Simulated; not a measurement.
# Se: geometry relaxation (part 1 of 2)

System: Se (2 atoms in the cell).
Method: DFT, PBE, PAW with the program's default frozen-core files, scalar-relativistic, no spin polarisation.

Its volume is 0.52 times that of the source entry. It belongs to a series of runs on one base structure; here: shape and atoms relaxed at 0.52 of the volume. Figures and captions count atoms from 1; the log counts them from 0 in places.

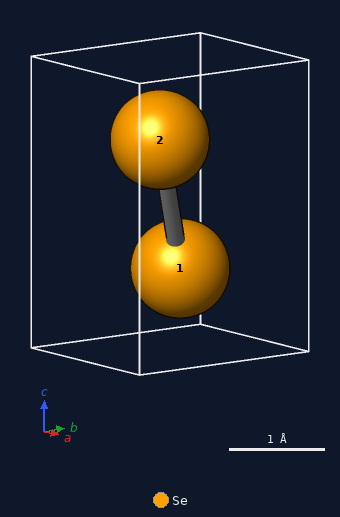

*The structure as given in the input (ball-and-stick view of the cell of the calculation, seen slightly off an axis; atoms are numbered from 1 in the order of the input).*

## Input
```yaml
crystal:
  lattice:
    - [2.9470270067, 0.0, 0.0]
    - [-1.4735135034, 2.5522002534, 0.0]
    - [0.0, 0.0, 3.085215574]
  atoms:
    - { symbol: Se, position: [0.3333333333, 0.6666666667, 0.25] }
    - { symbol: Se, position: [0.6666666667, 0.3333333333, 0.75] }
kpoints:
  mp_grid: { grid: [14, 14, 8] }
scf:
  occupations: { method: fermi_dirac, width: 0.08 }
hamiltonian:
  xc: pbe
  pseudopotentials: { kind: paw }
output:
  forces: true
  stress: true
relax:
  f_tol: 0.005
  max_steps: 30
  cell: { stress_tol: 0.49, fix: [volume] }
```

Launched with:
```bash
dft run input.yaml --threads 1 --pin off --max-ram 2048MiB --backend cpu --events-out ev --progress --plain --runs-dir out
```

## What the program printed
```
Engine: dft, x86_64-unknown-linux-gnu
Pseudopotentials: kind: paw
Pseudopotential: Se, paw, valence charge 16, recommended cutoff 420 eV (normal), Se.paw
Functional definition: PBE
  parameter kappa = 0.804
  parameter beta = 0.06672455060314922
  exchange = pbe_x(kappa = kappa, mu = beta*pi^2/3)
  correlation = pbe_c(beta = beta)
Crystal: 2 atoms, lattice volume = 23.205 Å³
Basis set: ecut = 420 eV, 455 PW (Γ), exchange–correlation on 40×40×48 points (8 copies of the dense FFT grid, shifted against one another)
Bands: 20, of which v1, the nominal top of the filled ones, is band 16 counted from 1 (15 counted from 0)
Symmetry: 24 space group operations
Space group: P63/mmc (ITA 194), of the structure as read, at distance tolerance 2.9e-5 Å
k-points: 120 of 1568
Non-local potential: Se, projectors of the file, l = 0: 2, l = 1: 2, l = 2: 3, l = 3: 1
PAW form: soft (Blöchl's): semilocal exchange-correlation on the pseudo side does not see the compensation charge
PAW one-centre angular grid: Se, 590 points (default); XC on 64 Gauss nodes
Initial density: superposition of atomic densities (neutral atoms: chi_scale 0, normalization atom), corrected by the library's trained network
Initial wavefunctions: pseudopotential atomic-orbital guess
Functional: x = pbe(κ = 0.804, μ = 0.2195149727645171), c = pbe(β = 0.06672455060314922)
SCF iter   1: F=—  HF=-10930.832217 eV  |F-HF|=—  |Δ(HF+E_count)|=         —  Δρ=1.21e-2  dr2=3.13e-2  ethr=1.77e-3  ⟨swp⟩=5.0  Hψ=11395  notcnv=0
preconditioner: auto → none  [metal: Δε(μ)=0.034 eV  Ē_g=15.376 eV  σ=0.080 eV  W_gap=0.11  n_scr=8 (ndim 8)  ℏωp=26.7 eV  f_vac=0.000  D(μ)=0.85/eV (n_scr^D=8)  sad-step TF]
SCF iter   2: F=—  HF=-10930.825664 eV  |F-HF|=—  |Δ(HF+E_count)|=   6.55e-3  Δρ=7.77e-3  dr2=1.42e-2  ethr=9.79e-5  ⟨swp⟩=1.0  Hψ=3360  notcnv=0
SCF iter   3: F=—  HF=-10930.821136 eV  |F-HF|=—  |Δ(HF+E_count)|=   4.53e-3  Δρ=1.08e-3  dr2=1.74e-4  ethr=4.45e-5  ⟨swp⟩=2.0  Hψ=3600  notcnv=0
SCF iter   4: F=—  HF=-10930.820685 eV  |F-HF|=—  |Δ(HF+E_count)|=   4.51e-4  Δρ=4.71e-4  dr2=1.79e-5  ethr=5.43e-7  ⟨swp⟩=2.0  Hψ=4364  notcnv=0
SCF iter   5: F=—  HF=-10930.820691 eV  |F-HF|=—  |Δ(HF+E_count)|=   6.49e-6  Δρ=4.38e-5  dr2=2.57e-7  ethr=5.59e-8  ⟨swp⟩=2.7  Hψ=4408  notcnv=0
SCF iter   6: F=-10930.820691 eV  HF=-10930.820691 eV  |F-HF|=1.24e-9  |Δ(HF+E_count)|=   4.75e-7  Δρ=3.25e-6  dr2=1.59e-9  ethr=3.13e-10  ⟨swp⟩=5.1  Hψ=9849  notcnv=0
SCF 1 converged in 6 iterations: F = -10930.820691 eV  dr2 = 1.59e-9
  greatest PAW one-centre occupation: 1.000 electrons in one spin orbital (limit 2), on the Se atom at site 1 (counted from 0), in its partial waves of l = 2
relax step   1: F+E_penalty+E_count = -10930.82069064 eV  Δ(F+E_penalty+E_count) = +0.000e0 eV  max|allowed force component| = 5.782e-18 eV/Å  Δτ_max = 0.0000 Å  P = +173.585 GPa  Ω = 23.205 Å³  fix = [volume]  reactions: volume +173.585 GPa  (6 SCF iters, dr2 threshold 1.00e-7 eV, accepted)
Initial density: handed on by an earlier stage of this run
Initial wavefunctions: those handed on with the density
iter 1 solved again at ethr=5.53e-6 eV; its pass at ethr=3.10e-3 eV (dr2=1.77e-3 eV) is discarded
SCF iter   1: F=—  HF=-10931.323290 eV  |F-HF|=—  |Δ(HF+E_count)|=         —  Δρ=3.86e-3  dr2=2.00e-3  ethr=5.53e-6  ⟨swp⟩=2.0  Hψ=15637  notcnv=0
preconditioner: auto → none  [metal: Δε(μ)=0.044 eV  Ē_g=15.197 eV  σ=0.080 eV  W_gap=0.14  n_scr=8 (ndim 8)  ℏωp=26.7 eV  f_vac=0.000  D(μ)=0.58/eV (n_scr^D=2)]
SCF iter   2: F=—  HF=-10931.323178 eV  |F-HF|=—  |Δ(HF+E_count)|=   1.12e-4  Δρ=1.76e-3  dr2=4.15e-4  ethr=5.53e-6  ⟨swp⟩=2.0  Hψ=3793  notcnv=0
SCF iter   3: F=—  HF=-10931.323225 eV  |F-HF|=—  |Δ(HF+E_count)|=   4.72e-5  Δρ=1.63e-4  dr2=3.23e-6  ethr=1.30e-6  ⟨swp⟩=2.3  Hψ=3567  notcnv=0
SCF iter   4: F=—  HF=-10931.323228 eV  |F-HF|=—  |Δ(HF+E_count)|=   3.01e-6  Δρ=6.16e-5  dr2=3.23e-7  ethr=6.25e-10  ⟨swp⟩=5.6  Hψ=11013  notcnv=0
SCF iter   5: F=-10931.323229 eV  HF=-10931.323229 eV  |F-HF|=3.22e-10  |Δ(HF+E_count)|=   2.74e-7  Δρ=3.22e-6  dr2=1.28e-9  ethr=6.25e-10  ⟨swp⟩=4.0  Hψ=8600  notcnv=0
SCF 2 converged in 5 iterations: F = -10931.323229 eV  dr2 = 1.28e-9
relax step   2: F+E_penalty+E_count = -10931.32322853 eV  Δ(F+E_penalty+E_count) = -5.025e-1 eV  max|allowed force component| = 4.395e-17 eV/Å  Δτ_max = 0.0000 Å  P = +166.553 GPa  Ω = 23.205 Å³  energy of the carried Pulay correction = -5.216e-5 eV  fix = [volume]  reactions: volume +166.553 GPa  (5 SCF iters, dr2 threshold 2.00e-7 eV, accepted)
iter 1 solved again at ethr=7.44e-6 eV; its pass at ethr=3.10e-3 eV (dr2=2.38e-3 eV) is discarded
SCF iter   1: F=—  HF=-10931.717335 eV  |F-HF|=—  |Δ(HF+E_count)|=         —  Δρ=4.27e-3  dr2=2.66e-3  ethr=7.44e-6  ⟨swp⟩=2.9  Hψ=16870  notcnv=0
preconditioner: auto → none  [metal: Δε(μ)=0.013 eV  Ē_g=15.007 eV  σ=0.080 eV  W_gap=0.04  n_scr=8 (ndim 8)  ℏωp=26.7 eV  f_vac=0.000  D(μ)=0.82/eV (n_scr^D=2)]
SCF iter   2: F=—  HF=-10931.716985 eV  |F-HF|=—  |Δ(HF+E_count)|=   3.49e-4  Δρ=1.91e-3  dr2=4.83e-4  ethr=7.44e-6  ⟨swp⟩=2.1  Hψ=4286  notcnv=0
SCF iter   3: F=—  HF=-10931.717010 eV  |F-HF|=—  |Δ(HF+E_count)|=   2.51e-5  Δρ=2.38e-4  dr2=6.40e-6  ethr=1.51e-6  ⟨swp⟩=1.9  Hψ=3264  notcnv=0
SCF iter   4: F=—  HF=-10931.716997 eV  |F-HF|=—  |Δ(HF+E_count)|=   1.30e-5  Δρ=6.12e-5  dr2=3.25e-7  ethr=2.00e-8  ⟨swp⟩=2.0  Hψ=4338  notcnv=0
iter 5 did not close the SCF: its close was put off for the readings that it lacked (scf_convergence_deferred on its scf_iter line)
SCF iter   5: F=-10931.716998 eV  HF=-10931.716998 eV  |F-HF|=3.09e-9  |Δ(HF+E_count)|=   1.67e-7  Δρ=7.04e-6  dr2=3.92e-9  ethr=1.01e-9  ⟨swp⟩=2.0  Hψ=4242  notcnv=0
SCF iter   6: F=-10931.716998 eV  HF=-10931.716998 eV  |F-HF|=4.18e-11  |Δ(HF+E_count)|=   3.33e-9  Δρ=6.42e-7  dr2=3.16e-11  ethr=1.22e-11  ⟨swp⟩=2.0  Hψ=8166  notcnv=0
SCF 3 converged in 6 iterations: F = -10931.716998 eV  dr2 = 3.16e-11
relax step   3: F+E_penalty+E_count = -10931.71699759 eV  Δ(F+E_penalty+E_count) = -3.938e-1 eV  max|allowed force component| = 9.252e-18 eV/Å  Δτ_max = 0.0000 Å  P = +158.662 GPa  Ω = 23.205 Å³  energy of the carried Pulay correction = -1.058e-4 eV  fix = [volume]  reactions: volume +158.662 GPa  (6 SCF iters, dr2 threshold 2.00e-7 eV, accepted)
Basis set: ecut = 420 eV, 449 PW (Γ), exchange–correlation on 40×40×48 points (8 copies of the dense FFT grid, shifted against one another)
iter 1 solved again at ethr=8.78e-6 eV; its pass at ethr=3.10e-3 eV (dr2=2.81e-3 eV) is discarded
SCF iter   1: F=—  HF=-10931.989903 eV  |F-HF|=—  |Δ(HF+E_count)|=         —  Δρ=4.60e-3  dr2=2.86e-3  ethr=8.78e-6  ⟨swp⟩=2.5  Hψ=17788  notcnv=0
preconditioner: auto → none  [metal: Δε(μ)=0.028 eV  Ē_g=14.834 eV  σ=0.080 eV  W_gap=0.09  n_scr=8 (ndim 8)  ℏωp=26.7 eV  f_vac=0.000  D(μ)=0.69/eV (n_scr^D=2)]
SCF iter   2: F=—  HF=-10931.989577 eV  |F-HF|=—  |Δ(HF+E_count)|=   3.26e-4  Δρ=2.14e-3  dr2=5.27e-4  ethr=8.78e-6  ⟨swp⟩=2.6  Hψ=4365  notcnv=0
SCF iter   3: F=—  HF=-10931.989626 eV  |F-HF|=—  |Δ(HF+E_count)|=   4.87e-5  Δρ=3.39e-4  dr2=1.20e-5  ethr=1.65e-6  ⟨swp⟩=1.9  Hψ=3840  notcnv=0
SCF iter   4: F=—  HF=-10931.989602 eV  |F-HF|=—  |Δ(HF+E_count)|=   2.40e-5  Δρ=6.53e-5  dr2=3.82e-7  ethr=3.75e-8  ⟨swp⟩=2.0  Hψ=4331  notcnv=0
iter 5 did not close the SCF: its close was put off for the readings that it lacked (scf_convergence_deferred on its scf_iter line)
SCF iter   5: F=-10931.989602 eV  HF=-10931.989602 eV  |F-HF|=1.15e-9  |Δ(HF+E_count)|=   1.25e-7  Δρ=5.19e-6  dr2=1.69e-9  ethr=1.20e-9  ⟨swp⟩=2.7  Hψ=4080  notcnv=0
SCF iter   6: F=-10931.989602 eV  HF=-10931.989602 eV  |F-HF|=1.09e-11  |Δ(HF+E_count)|=   1.22e-9  Δρ=6.30e-7  dr2=1.97e-11  ethr=5.30e-12  ⟨swp⟩=2.3  Hψ=8701  notcnv=0
SCF 4 converged in 6 iterations: F = -10931.989602 eV  dr2 = 1.97e-11
relax step   4: F+E_penalty+E_count = -10931.98960180 eV  Δ(F+E_penalty+E_count) = -2.726e-1 eV  max|allowed force component| = 1.850e-17 eV/Å  Δτ_max = 0.0000 Å  P = +150.723 GPa  Ω = 23.205 Å³  energy of the carried Pulay correction = -1.609e-4 eV  fix = [volume]  reactions: volume +150.723 GPa  (6 SCF iters, dr2 threshold 2.00e-7 eV, accepted)
Basis set: ecut = 420 eV, 451 PW (Γ), exchange–correlation on 40×40×48 points (8 copies of the dense FFT grid, shifted against one another)
iter 1 solved again at ethr=9.01e-6 eV; its pass at ethr=3.10e-3 eV (dr2=2.88e-3 eV) is discarded
SCF iter   1: F=—  HF=-10932.150027 eV  |F-HF|=—  |Δ(HF+E_count)|=         —  Δρ=4.88e-3  dr2=2.93e-3  ethr=9.01e-6  ⟨swp⟩=2.8  Hψ=18149  notcnv=0
preconditioner: auto → none  [metal: Δε(μ)=0.038 eV  Ē_g=14.718 eV  σ=0.080 eV  W_gap=0.12  n_scr=8 (ndim 8)  ℏωp=26.7 eV  f_vac=0.000  D(μ)=0.93/eV (n_scr^D=2)]
SCF iter   2: F=—  HF=-10932.149805 eV  |F-HF|=—  |Δ(HF+E_count)|=   2.22e-4  Δρ=2.34e-3  dr2=5.74e-4  ethr=9.01e-6  ⟨swp⟩=2.5  Hψ=4388  notcnv=0
SCF iter   3: F=—  HF=-10932.149870 eV  |F-HF|=—  |Δ(HF+E_count)|=   6.52e-5  Δρ=3.33e-4  dr2=1.10e-5  ethr=1.80e-6  ⟨swp⟩=1.4  Hψ=2877  notcnv=0
SCF iter   4: F=—  HF=-10932.149873 eV  |F-HF|=—  |Δ(HF+E_count)|=   3.39e-6  Δρ=7.77e-5  dr2=6.06e-7  ethr=3.44e-8  ⟨swp⟩=2.1  Hψ=4465  notcnv=0
iter 5 did not close the SCF: its close was put off for the readings that it lacked (scf_convergence_deferred on its scf_iter line)
SCF iter   5: F=-10932.149873 eV  HF=-10932.149873 eV  |F-HF|=3.29e-10  |Δ(HF+E_count)|=   1.38e-8  Δρ=6.37e-6  dr2=3.34e-9  ethr=1.89e-9  ⟨swp⟩=2.0  Hψ=4304  notcnv=0
SCF iter   6: F=-10932.149873 eV  HF=-10932.149873 eV  |F-HF|=6.18e-11  |Δ(HF+E_count)|=   1.24e-9  Δρ=1.22e-6  dr2=8.64e-11  ethr=1.04e-11  ⟨swp⟩=2.8  Hψ=9794  notcnv=0
SCF 5 converged in 6 iterations: F = -10932.149873 eV  dr2 = 8.64e-11
relax step   5: F+E_penalty+E_count = -10932.14987334 eV  Δ(F+E_penalty+E_count) = -1.603e-1 eV  max|allowed force component| = 3.238e-17 eV/Å  Δτ_max = 0.0000 Å  P = +144.588 GPa  Ω = 23.205 Å³  energy of the carried Pulay correction = -2.179e-4 eV  fix = [volume]  reactions: volume +144.588 GPa  (6 SCF iters, dr2 threshold 2.00e-7 eV, accepted)
Basis set: ecut = 420 eV, 463 PW (Γ), exchange–correlation on 40×40×48 points (8 copies of the dense FFT grid, shifted against one another)
iter 1 solved again at ethr=4.73e-6 eV; its pass at ethr=3.10e-3 eV (dr2=1.51e-3 eV) is discarded
SCF iter   1: F=—  HF=-10932.202344 eV  |F-HF|=—  |Δ(HF+E_count)|=         —  Δρ=3.40e-3  dr2=1.50e-3  ethr=4.73e-6  ⟨swp⟩=3.0  Hψ=17774  notcnv=0
preconditioner: auto → none  [metal: Δε(μ)=0.042 eV  Ē_g=14.690 eV  σ=0.080 eV  W_gap=0.13  n_scr=8 (ndim 8)  ℏωp=26.7 eV  f_vac=0.000  D(μ)=0.73/eV (n_scr^D=2)]
SCF iter   2: F=—  HF=-10932.202184 eV  |F-HF|=—  |Δ(HF+E_count)|=   1.61e-4  Δρ=1.62e-3  dr2=2.81e-4  ethr=4.68e-6  ⟨swp⟩=2.2  Hψ=4312  notcnv=0
SCF iter   3: F=—  HF=-10932.202203 eV  |F-HF|=—  |Δ(HF+E_count)|=   1.98e-5  Δρ=2.24e-4  dr2=4.74e-6  ethr=8.77e-7  ⟨swp⟩=1.3  Hψ=2728  notcnv=0
SCF iter   4: F=—  HF=-10932.202233 eV  |F-HF|=—  |Δ(HF+E_count)|=   3.00e-5  Δρ=5.88e-5  dr2=4.02e-7  ethr=1.48e-8  ⟨swp⟩=2.1  Hψ=4449  notcnv=0
iter 5 did not close the SCF: its close was put off for the readings that it lacked (scf_convergence_deferred on its scf_iter line)
SCF iter   5: F=-10932.202233 eV  HF=-10932.202233 eV  |F-HF|=2.07e-10  |Δ(HF+E_count)|=   5.14e-8  Δρ=4.88e-6  dr2=2.55e-9  ethr=1.25e-9  ⟨swp⟩=2.0  Hψ=4249  notcnv=0
SCF iter   6: F=-10932.202233 eV  HF=-10932.202233 eV  |F-HF|=1.82e-11  |Δ(HF+E_count)|=  7.73e-10  Δρ=1.04e-6  dr2=8.37e-11  ethr=7.96e-12  ⟨swp⟩=2.6  Hψ=9245  notcnv=0
SCF 6 converged in 6 iterations: F = -10932.202233 eV  dr2 = 8.37e-11
relax step   6: F+E_penalty+E_count = -10932.20223322 eV  Δ(F+E_penalty+E_count) = -5.236e-2 eV  max|allowed force component| = 1.503e-17 eV/Å  Δτ_max = 0.0000 Å  P = +141.392 GPa  Ω = 23.205 Å³  energy of the carried Pulay correction = -2.583e-4 eV  fix = [volume]  reactions: volume +141.392 GPa  (6 SCF iters, dr2 threshold 2.00e-7 eV, accepted)
Basis set: ecut = 420 eV, 439 PW (Γ), exchange–correlation on 40×40×48 points (8 copies of the dense FFT grid, shifted against one another)
iter 1 solved again at ethr=2.42e-6 eV; its pass at ethr=3.10e-3 eV (dr2=7.73e-4 eV) is discarded
SCF iter   1: F=—  HF=-10932.215233 eV  |F-HF|=—  |Δ(HF+E_count)|=         —  Δρ=2.40e-3  dr2=6.38e-4  ethr=2.42e-6  ⟨swp⟩=3.0  Hψ=17794  notcnv=0
preconditioner: auto → none  [metal: Δε(μ)=0.089 eV  Ē_g=14.687 eV  σ=0.080 eV  W_gap=0.27  n_scr=8 (ndim 8)  ℏωp=26.7 eV  f_vac=0.000  D(μ)=0.55/eV (n_scr^D=2)]
SCF iter   2: F=—  HF=-10932.215199 eV  |F-HF|=—  |Δ(HF+E_count)|=   3.34e-5  Δρ=1.17e-3  dr2=1.32e-4  ethr=1.99e-6  ⟨swp⟩=2.0  Hψ=4287  notcnv=0
SCF iter   3: F=—  HF=-10932.215241 eV  |F-HF|=—  |Δ(HF+E_count)|=   4.15e-5  Δρ=1.44e-4  dr2=1.99e-6  ethr=4.13e-7  ⟨swp⟩=1.0  Hψ=2400  notcnv=0
iter 4 did not close the SCF: its close was put off for the readings that it lacked (scf_convergence_deferred on its scf_iter line)
SCF iter   4: F=-10932.215241 eV  HF=-10932.215241 eV  |F-HF|=7.24e-8  |Δ(HF+E_count)|=   6.16e-7  Δρ=3.33e-5  dr2=1.45e-7  ethr=6.22e-9  ⟨swp⟩=2.0  Hψ=4351  notcnv=0
iter 5 did not close the SCF: its close was put off for the readings that it lacked (scf_convergence_deferred on its scf_iter line)
SCF iter   5: F=-10932.215241 eV  HF=-10932.215241 eV  |F-HF|=6.38e-9  |Δ(HF+E_count)|=   2.48e-8  Δρ=5.03e-6  dr2=5.44e-9  ethr=4.52e-10  ⟨swp⟩=2.0  Hψ=4302  notcnv=0
SCF iter   6: F=-10932.215241 eV  HF=-10932.215241 eV  |F-HF|=1.38e-10  |Δ(HF+E_count)|=   3.55e-9  Δρ=6.97e-7  dr2=9.14e-11  ethr=1.70e-11  ⟨swp⟩=3.0  Hψ=9954  notcnv=0
SCF 7 converged in 6 iterations: F = -10932.215241 eV  dr2 = 9.14e-11
relax step   7: F+E_penalty+E_count = -10932.21524141 eV  Δ(F+E_penalty+E_count) = -1.301e-2 eV  max|allowed force component| = 4.395e-17 eV/Å  Δτ_max = 0.0000 Å  P = +139.029 GPa  Ω = 23.205 Å³  energy of the carried Pulay correction = -2.912e-4 eV  fix = [volume]  reactions: volume +139.029 GPa  (6 SCF iters, dr2 threshold 2.00e-7 eV, accepted)
iter 1 solved again at ethr=7.66e-8 eV; its pass at ethr=3.10e-3 eV (dr2=2.45e-5 eV) is discarded
SCF iter   1: F=—  HF=-10932.215089 eV  |F-HF|=—  |Δ(HF+E_count)|=         —  Δρ=4.36e-4  dr2=2.05e-5  ethr=7.66e-8  ⟨swp⟩=4.1  Hψ=16822  notcnv=0
preconditioner: auto → none  [metal: Δε(μ)=0.033 eV  Ē_g=14.688 eV  σ=0.080 eV  W_gap=0.10  n_scr=8 (ndim 8)  ℏωp=26.7 eV  f_vac=0.000  D(μ)=0.62/eV (n_scr^D=2)]
SCF iter   2: F=—  HF=-10932.215116 eV  |F-HF|=—  |Δ(HF+E_count)|=   2.71e-5  Δρ=2.14e-4  dr2=4.35e-6  ethr=6.39e-8  ⟨swp⟩=2.3  Hψ=4363  notcnv=0
iter 3 did not close the SCF: its close was put off for the readings that it lacked (scf_convergence_deferred on its scf_iter line)
SCF iter   3: F=-10932.215117 eV  HF=-10932.215117 eV  |F-HF|=5.63e-8  |Δ(HF+E_count)|=   6.36e-7  Δρ=2.94e-5  dr2=8.27e-8  ethr=1.36e-8  ⟨swp⟩=1.0  Hψ=2406  notcnv=0
iter 4 did not close the SCF: its close was put off for the readings that it lacked (scf_convergence_deferred on its scf_iter line)
SCF iter   4: F=-10932.215117 eV  HF=-10932.215117 eV  |F-HF|=1.36e-9  |Δ(HF+E_count)|=   1.02e-8  Δρ=5.77e-6  dr2=4.10e-9  ethr=2.58e-10  ⟨swp⟩=2.0  Hψ=4331  notcnv=0
iter 5 did not close the SCF: its close was put off for the readings that it lacked (scf_convergence_deferred on its scf_iter line)
SCF iter   5: F=-10932.215117 eV  HF=-10932.215117 eV  |F-HF|=3.00e-10  |Δ(HF+E_count)|=  1.51e-10  Δρ=1.49e-6  dr2=4.19e-10  ethr=1.28e-11  ⟨swp⟩=2.0  Hψ=4275  notcnv=0
SCF iter   6: F=-10932.215117 eV  HF=-10932.215117 eV  |F-HF|=7.28e-12  |Δ(HF+E_count)|=  1.91e-10  Δρ=2.37e-7  dr2=1.06e-11  ethr=1.31e-12  ⟨swp⟩=1.1  Hψ=7251  notcnv=0
SCF 8 converged in 6 iterations: F = -10932.215117 eV  dr2 = 1.06e-11
relax step   8: F+E_penalty+E_count = -10932.21511668 eV  Δ(F+E_penalty+E_count) = +1.247e-4 eV  max|allowed force component| = 2.313e-17 eV/Å  Δτ_max = 0.0000 Å  P = +139.481 GPa  Ω = 23.205 Å³  energy of the carried Pulay correction = -2.842e-4 eV  fix = [volume]  (6 SCF iters, dr2 threshold 2.00e-7 eV, rejected (line search))
iter 1 solved again at ethr=2.66e-8 eV; its pass at ethr=3.10e-3 eV (dr2=8.52e-6 eV) is discarded
```

Cost: the run behind this (2 atoms in its input) took 53 s of wall time on one thread of AMD EPYC 7R43 (Zen 3), with a peak memory of 0.39 GiB. The host was shared with other jobs. The program was a development build.
